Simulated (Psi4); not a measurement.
# SbF3 (SMILES [F][Sb]([F])[F]): M06-L/def2-SVPD (core potential)

Aim: the vertical ionisation energy of SbF3 at M06-L/def2-SVPD (core potential), from 2 runs. 

The calculation is run with Psi4 1.11.

## (1) The molecule

SbF3: 4 atoms, total charge 0, spin state singlet. As SMILES, `[F][Sb]([F])[F]`. Geometry: a GFN2-xTB relaxation, a rough one for these elements and not checked as a minimum.

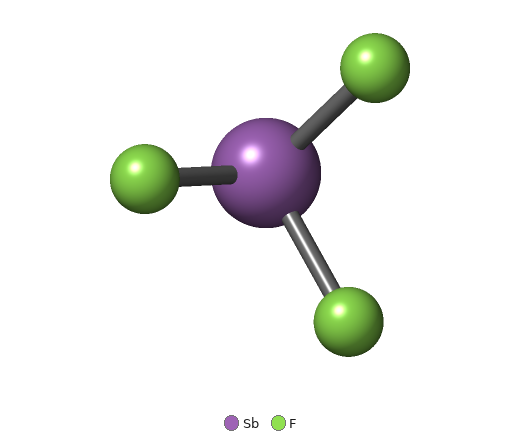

The structure, seen from a chosen angle (antimony purple, fluorine green).

## (2) A single-point energy at M06-L/def2-SVPD (core potential)

job.in

```
memory 1600 MB

molecule {
  0 1
  Sb    -0.00806913     0.01054467     1.64804905
  F      2.96365748    -0.05489654    -0.52955795
  F     -1.43426433     2.58185722    -0.57460902
  F     -1.52132402    -2.53752424    -0.54388208
  units bohr
  symmetry c1
  no_reorient
  no_com
}

set basis def2-SVPD
set puream true
set e_convergence 1e-09
set d_convergence 1e-08
set scf_type pk
set dft_radial_points 99
set dft_spherical_points 590

result, w = energy('m06-l', return_wfn=True)
oeprop(w, 'DIPOLE', 'LOWDIN_CHARGES', 'QUADRUPOLE')
print_variables()
```

Started as:

```
psi4 -n 1 job.in job.out
```

job.out:

```text
[...]
    !!!  WARNING: ECP capability is in beta. Please check occupations closely.  !!!
[...]
  Running in c1 symmetry.
[...]
  Nuclear repulsion =  215.910875235371492
[...]
  Multiplicity = 1
[...]
  Nalpha       = 25
  Nbeta        = 25
[...]
    Number of basis functions: 101
[...]
   @RKS iter   1:  -539.57597128455097   -1.62278e+00   7.57701e-03 DIIS/ADIIS
[...]
   @RKS iter  12:  -539.78743706261616   -4.20641e-12   8.38583e-09 DIIS
[...]
    Orbital Energies [Eh]
    ---------------------
    Doubly Occupied:
       1A    -24.489356     2A    -24.489043     3A    -24.488948
       4A     -5.741874     5A     -3.983939     6A     -3.983925
       7A     -3.977155     8A     -1.365818     9A     -1.365786
      10A     -1.359535    11A     -1.359526    12A     -1.355257
      13A     -1.124941    14A     -1.097484    15A     -1.097192
      16A     -0.562069    17A     -0.421211    18A     -0.420988
      19A     -0.398099    20A     -0.371087    21A     -0.371048
      22A     -0.350885    23A     -0.350642    24A     -0.347702
      25A     -0.329652
[...]
  @RKS Final Energy:  -539.78743706261616
   => Energetics <=
    Nuclear Repulsion Energy =            215.9108752353714920
    One-Electron Energy =               -1268.2201731936097531
    Two-Electron Energy =                 563.4797506939190725
    DFT Exchange-Correlation Energy =     -50.9578897982970744
    Empirical Dispersion Energy =           0.0000000000000000
    VV10 Nonlocal Energy =                  0.0000000000000000
    Total Energy =                       -539.7874370626161635
[...]
 Multipole Moments:
 ------------------------------------------------------------------------------------
     Multipole            Electronic (a.u.)      Nuclear  (a.u.)        Total (a.u.)
 ------------------------------------------------------------------------------------
 L = 1.  Multiply by 2.5417464519 to convert [e a0] to [Debye]
 Dipole X            :          0.1045272           -0.1129678           -0.0084407
 Dipole Y            :         -0.1340796            0.1474554            0.0133757
 Dipole Z            :        -21.0270066           23.0726867            2.0456801
 Magnitude           :                                                    2.0457412
 L = 2.  Multiply by 1.3450342976 to convert [e a0^2] to [Debye ang]
 Quadrupole XX       :       -149.8971171          118.3947570          -31.5023602
 Quadrupole XY       :          0.0521138           -0.0502301            0.0018837
[...]
```

It took 27 s on 1 thread of Intel Xeon Platinum 8488C (Sapphire Rapids), shared host; peak memory 0.76 GiB.

## (3) The doublet cation: energy and gradient at UM06-L/def2-SVPD (core potential)

f3sb.py

```python
import psi4

psi4.set_memory(1600000000)
psi4.set_num_threads(1)
psi4.core.set_output_file('run.log', False)

geom = psi4.geometry("""
1 2
Sb    -0.00806913     0.01054467     1.64804905
F      2.96365748    -0.05489654    -0.52955795
F     -1.43426433     2.58185722    -0.57460902
F     -1.52132402    -2.53752424    -0.54388208
units au
symmetry c1
no_reorient
no_com
""")

psi4.set_options({
    'basis': 'def2-SVPD',
    'reference': 'uks',
    'puream': True,
    'e_convergence': 1e-09,
    'd_convergence': 1e-08,
    'scf_type': 'pk',
    'dft_radial_points': 99,
    'dft_spherical_points': 590,
    'maxiter': 200,
})

E, wfn = psi4.gradient("m06-l", return_wfn=True)
psi4.oeprop(wfn, "MULLIKEN_CHARGES", "QUADRUPOLE", "LOWDIN_CHARGES", title="M06-L")
print('gradient / Eh bohr^-1')
print(E.np.round(6))
print(f'energy = {wfn.energy():.10f} Eh')
for k, v in sorted(psi4.core.scalar_variables().items()):
    print(f'{k:45s} {v:18.10f}')
```

Started as:

```
python f3sb.py
```

run.log, shortened:

```text
[...]
    !!!  WARNING: ECP capability is in beta. Please check occupations closely.  !!!
[...]
  Running in c1 symmetry.
[...]
  Nuclear repulsion =  215.910875235371492
[...]
  Multiplicity = 2
[...]
  Nalpha       = 25
  Nbeta        = 24
[...]
    Number of basis functions: 101
[...]
   @UKS iter   1:  -539.23451920438481   -1.28133e+00   5.36998e-03 DIIS/ADIIS
[...]
   @UKS iter  17:  -539.33541085847548   -7.95808e-13   3.57837e-09 DIIS
[...]
   @S^2 Observed:                7.578106265E-01
[...]
  @UKS Final Energy:  -539.33541085847548
   => Energetics <=
    Nuclear Repulsion Energy =            215.9108752353714920
    One-Electron Energy =               -1254.2050692593008989
    Two-Electron Energy =                 549.5247844751521598
    DFT Exchange-Correlation Energy =     -50.5660013096983221
    Empirical Dispersion Energy =           0.0000000000000000
    VV10 Nonlocal Energy =                  0.0000000000000000
    Total Energy =                       -539.3354108584754840
[...]
  -Total Gradient:
     Atom            X                  Y                   Z
    ------   -----------------  -----------------  -----------------
       1       -0.000132329901     0.000369838879     0.056477554758
       2        0.000089290102    -0.000028134350    -0.019148791249
       3        0.000054590960    -0.000255068541    -0.019214972349
       4        0.000237627560    -0.000047341297    -0.019302624800
[...]
 Multipole Moments:
 ------------------------------------------------------------------------------------
     Multipole            Electronic (a.u.)      Nuclear  (a.u.)        Total (a.u.)
 ------------------------------------------------------------------------------------
 L = 1.  Multiply by 2.5417464519 to convert [e a0] to [Debye]
 Dipole X            :          0.0991047           -0.1129678           -0.0138631
 Dipole Y            :         -0.1292630            0.1474554            0.0181924
 Dipole Z            :        -20.2273502           23.0726867            2.8453365
 Magnitude           :                                                    2.8454284
 L = 2.  Multiply by 1.3450342976 to convert [e a0^2] to [Debye ang]
 Quadrupole XX       :       -144.8614240          118.3947570          -26.4666670
 Quadrupole XY       :          0.0514281           -0.0502301            0.0011980
[...]
  Mulliken Charges: (a.u.)
   Center  Symbol    Alpha    Beta     Spin     Total
[...]
```

The script printed:

```text
gradient / Eh bohr^-1
[[-1.3200e-04  3.7000e-04  5.6478e-02]
 [ 8.9000e-05 -2.8000e-05 -1.9149e-02]
 [ 5.5000e-05 -2.5500e-04 -1.9215e-02]
 [ 2.3800e-04 -4.7000e-05 -1.9303e-02]]
energy = -539.3354108585 Eh
CURRENT ENERGY                                   -539.3354108585
CURRENT REFERENCE ENERGY                         -539.3354108585
DD SOLVATION ENERGY                                 0.0000000000
DFT FUNCTIONAL TOTAL ENERGY                      -539.3354108585
DFT TOTAL ENERGY                                 -539.3354108585
DFT VV10 ENERGY                                     0.0000000000
DFT XC ENERGY                                     -50.5660013097
GRID ELECTRONS ALPHA                               24.9999941550
GRID ELECTRONS BETA                                23.9999947630
GRID ELECTRONS TOTAL                               48.9999889181
NUCLEAR REPULSION ENERGY                          215.9108752354
ONE-ELECTRON ENERGY                             -1254.2050692593
PCM POLARIZATION ENERGY                             0.0000000000
PE ENERGY                                           0.0000000000
SCF ITERATION ENERGY                             -539.3354108585
SCF ITERATIONS                                     17.0000000000
SCF TOTAL ENERGY                                 -539.3354108585
TWO-ELECTRON ENERGY                               549.5247844752
XC GRID RADIAL POINTS                              99.0000000000
XC GRID SPHERICAL POINTS                          590.0000000000
XC GRID TOTAL POINTS                           225546.0000000000
```

Run time: 52 s. Hardware: 1 thread of Intel Xeon Platinum 8488C (Sapphire Rapids), shared host; peak memory 0.76 GiB.

## (4) Results

At M06-L/def2-SVPD (core potential):

| quantity | value |
| --- | --- |
| singlet SbF3: total energy | -539.78744 Eh |
| singlet SbF3: dipole moment | 5.20 D |
| singlet SbF3: HOMO energy | -8.97 eV |
| singlet SbF3: LUMO energy | -2.83 eV |
| singlet SbF3: HOMO–LUMO gap | 6.15 eV |
| doublet cation: total energy | -539.33541 Eh |
| doublet cation: HOMO energy (highest over α and β) | -16.55 eV |
| doublet cation: LUMO energy (lowest over α and β) | -15.62 eV |
| doublet cation: ⟨S²⟩ | 0.758 |
| doublet cation: largest force on an atom | 2.904 eV/Å |
| vertical ionisation energy (to the doublet cation) | 12.300 eV |

In words: Removing an electron at fixed nuclei costs 12.30 eV (284 kcal/mol). −ε(HOMO) before ionisation, 8.97 eV, is 3.33 eV below this ionisation energy.
